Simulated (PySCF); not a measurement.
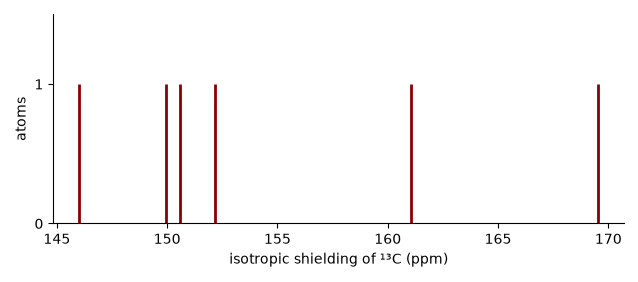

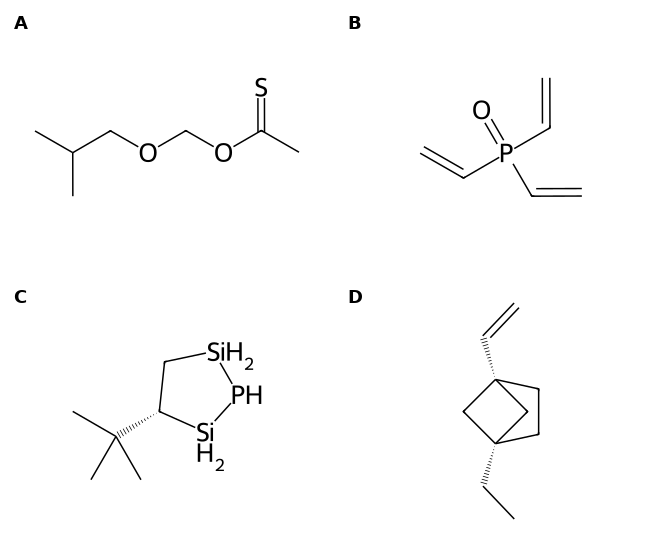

The sticks are computed shieldings of one of the molecules, for one fixed geometry (PBE0-D3(BJ)/def2-SVP) with near-equal lines merged to their mean. Low shielding means a high chemical shift. Method: GIAO PBE0/pcSseg-1 NMR shielding, non-relativistic, IEF-PCM chloroform (PySCF 2.14.0).

> Which molecule gives this pattern?

C, `CC(C)(C)[C@@H]1C[SiH2]P[SiH2]1`. Its 6 C atoms give lines at 146.0, 149.9, 150.6, 152.2, 161.1, 169.5 ppm.

Time and hardware: 4 timed runs behind this (PBE0/pcSseg-1 NMR shielding) took 26 to 70 s of wall time each, on one thread of Arm Neoverse V1 (where recorded). Some shared hosts.
